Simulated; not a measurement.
# A defect in a wire: (4,0) C nanotube, Cl placed on top of one C, part 2 of 4

Wanted: the relaxed defect and the transmission past it, beside the channels of the perfect wire.

DFT PBE, plane waves, PAW; relaxation of a wire's period (the session's first sound run).

So far. Step 2 (Relaxation of atoms and period): The cell's length comes to 4.216 Å with spin left out.

## Step 3: The wire at its relaxed period

This step: DFT PBE, plane waves, PAW; channels and complex bands of a perfect wire.

At the relaxed period the Bloch states of the perfect wire are found at each energy: those that move forward count the open channels, and those that decay describe how a disturbance dies away inside the wire itself. An energy step of 0.035 eV is under the 0.039 eV that the program asks for its thermal average at 300 K.

Contents of input.yaml:

```yaml
crystal:
  lattice:
    - [9.932, 0.0, 0.0]
    - [0.0, 9.932, 0.0]
    - [0.0, 0.0, 4.2163403196]
  atoms:
    - { symbol: C, position: [0.330192775, 0.499977252, 0.002066957] }
    - { symbol: C, position: [0.499977252, 0.669761728, 0.002066957] }
    - { symbol: C, position: [0.499977252, 0.330192775, 0.002066957] }
    - { symbol: C, position: [0.669761728, 0.499977252, 0.002066957] }
    - { symbol: C, position: [0.330192775, 0.499977252, 0.331266377] }
    - { symbol: C, position: [0.499977252, 0.669761728, 0.331266377] }
    - { symbol: C, position: [0.499977252, 0.330192775, 0.331266377] }
    - { symbol: C, position: [0.669761728, 0.499977252, 0.331266377] }
    - { symbol: C, position: [0.37990611, 0.620048393, 0.502107724] }
    - { symbol: C, position: [0.37990611, 0.37990611, 0.502107724] }
    - { symbol: C, position: [0.620048393, 0.620048393, 0.502107724] }
    - { symbol: C, position: [0.620048393, 0.37990611, 0.502107724] }
    - { symbol: C, position: [0.37990611, 0.620048393, 0.83122561] }
    - { symbol: C, position: [0.37990611, 0.37990611, 0.83122561] }
    - { symbol: C, position: [0.620048393, 0.620048393, 0.83122561] }
    - { symbol: C, position: [0.620048393, 0.37990611, 0.83122561] }
kpoints:
  mp_grid: { grid: [1, 1, 19] }
scf:
  occupations: { method: fermi_dirac, width: 0.05 }
hamiltonian:
  xc: pbe
output:
  transmission:
    e_range: [-1.26, 1.26]
    de: 0.035
    kmesh: [1, 1]
    reduced_basis: true
    leads: [[0, 0]]
basis:
  ecutwfc: "350 eV"
```

On the command line:

```console
dft run input.yaml --threads 4 --pin off --max-ram 16384MiB --backend cpu --events-out ev --progress --plain --runs-dir out
```

Numbers of over 12 decimals in the logs are rounded to 6 here.

Output:

```text
Warning: basis.ecutwfc = 350 eV is below the records' recommended 420 eV, and the density's cutoff is lower with it unless basis.ecutrho_ratio is high enough to keep the records' density cutoff: compare with a run at a higher cutoff
[...]
Crystal: 16 atoms, lattice volume = 415.919 Å³
Basis set: ecut = 350 eV, 6209 PW (Γ)
Bands: 48, of which v1, the nominal top of the filled ones, is band 32 counted from 1 (31 counted from 0)
Symmetry: 16 space group operations
[...]
k-points: 10 of 19
[...]
SCF iter   1: F=—  HF=-4002.728136 eV  |F-HF|=—  |Δ(HF+E_count)|=         —  Δρ=7.22e-3  dr2=1.55e-1  ethr=1.77e-3  ⟨swp⟩=10.9  Hψ=3027  notcnv=0  defer=59
[...]
SCF iter   7: F=-4002.708173 eV  HF=-4002.708173 eV  |F-HF|=2.98e-9  |Δ(HF+E_count)|=   4.93e-8  Δρ=1.10e-6  dr2=7.24e-9  ethr=1.56e-10  ⟨swp⟩=19.3  Hψ=2603  notcnv=0
SCF 1 converged in 7 iterations: F = -4002.708173 eV  dr2 = 7.24e-9
[...]
transmission: 7 of 7 steps passed
SCF converged after 7 iterations
Free energy (F): -4002.708173 eV
[...]
Internal energy: -4002.685812 eV  (E = F + TS)
E sigma→0 (E₀):  -4002.696993 eV
Entropy (-TS):   -0.022361 eV (-1.398 meV/atom)
Fermi energy:    -1.683816 eV
[...]
--- Band table (eV; the first three rows and the last of 10) ---
  k-point 0: bands = [... 28 lower, -2.8626, -2.4055, -2.3884, -1.0439, -1.0439, -0.7493, -0.7493, 2.7795, ... 12 higher]
  k-point 1: bands = [... 28 lower, -2.6406, -2.3954, -2.3793, -1.3125, -1.3125, -0.4942, -0.4942, 2.7352, ... 12 higher]
  k-point 2: bands = [... 28 lower, -2.3671, -2.3512, -2.3082, -1.6992, -1.6992, -0.1455, -0.1455, 2.6082, ... 12 higher]
  k-point 9: bands = [... 28 lower, -4.2270, -4.2270, -1.9904, -1.9823, -0.0055, 0.3539, 1.8459, 1.8951, ... 12 higher]
--- Transmission ---
  basis      : 725 plane waves across, 7 finite elements along
  points     : 1, standing for a mesh of 1 x 1
  filling    : by the input's occupations and mesh, since the crystals that have channels conduct as metals do. If one of these is a semiconductor, that mesh has misplaced its level
  energies   : 73 from -1.260000 to 1.260000 eV about the Fermi level, 0.035000 eV apart; the leads are filled to 0.000000 eV, and channels, transmission and decay are at 0.000000 eV
  crystal 0  : C16, at the sites [0, 0], period 4.2163 Å: whole cells are its period
    offset         : up to 0.0000 Å between an atom of the period and one for which it stands
    filled         : 5.9 meV over the level at which it is neutral
    channels       : 3.000000e0 a spin
    conductance    : 2.3564e14 S/m² at 300 K; may be off by some 0.0 % by where its bands' edges are placed, 0.0 % from the distance to neutral
```

Elapsed: 7.7 min, on 4 threads of Arm Neoverse V1, shared host; peak memory 4.7 GiB; 27 min of CPU time.

In the SCF lines HF is the Harris–Foulkes energy and dr2 the Hartree energy of the density residual, in eV; the loop may stop once dr2 is under the threshold and the program's other checks hold. Hψ counts applications of the Hamiltonian.

Numbers from this step:

- energy at zero smearing: -4002.6970 eV
- channels at the energy nearest the Fermi level, one spin: 3
- conductance of the lead as this run defines it: 3.000 G₀
- band gap: 0 eV

The open channels of the lead, one spin by energy, zero at the Fermi level:

| energy (eV) | open channels of the lead, one spin |
| --- | --- |
| -1.2600 | 2 |
| -1.0150 | 3 |
| -0.7350 | 3 |
| -0.4900 | 5 |
| -0.2450 | 3 |
| 0.0000 | 3 |
| 0.2450 | 3 |
| 0.4900 | 3 |
| 0.7350 | 1 |
| 1.0150 | 3 |
| 1.2600 | 3 |

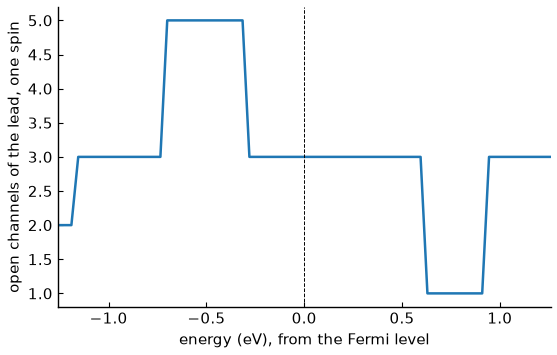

Open channels of the lead, one spin, plotted against energy.

The slowest values at each energy, most degenerate partners merged, listed up to 1.5 1/Å. Table of Im kz of the slowest decaying states by energy, zero at the Fermi level:

| energy (eV) | decay 1 (Å⁻¹) | decay 2 (Å⁻¹) | decay 3 (Å⁻¹) | decay 4 (Å⁻¹) |
| --- | --- | --- | --- | --- |
| -1.015 | 0.270 | 0.360 | 0.402 | 0.415 |
| -0.490 | 0.334 | 0.418 | 0.477 | 0.545 |
| 0.000 | 0.323 | 0.324 | 0.374 | 0.461 |
| 0.490 | 0.401 | 0.434 | 0.437 | 0.496 |
| 1.015 | 0.419 | 0.473 | 0.477 | 0.522 |

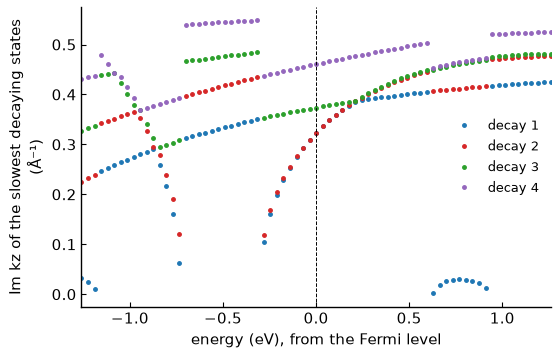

Im kz of the slowest decaying states, plotted against energy.

By hand: the program gives 2.3564 × 10^14 S/m² over the cell's cross-section of 98.64 Å² = 9.864 × 10^-19 m², so one cell conducts 2.324 × 10^-4 S. Divided by G0 = 2e²/h = 7.748 × 10^-5 S this is 3.00 G0, a resistance of 4.30 kΩ.

At the computed energy nearest the Fermi level there are 3 channels a spin, and the thermal average gives 3.00 G₀.

(Part 2 of 4 ends here.)

[Logs are printed without paths, hosts, clocks, repeated set-up lines and the standing remarks that a program may print on its own settings, such as how far it seeks lower states.]

[Hosts, paths, dates, database ids (printed as entryN), source tags and the programs' standing remarks are cut or masked in the printed files.]
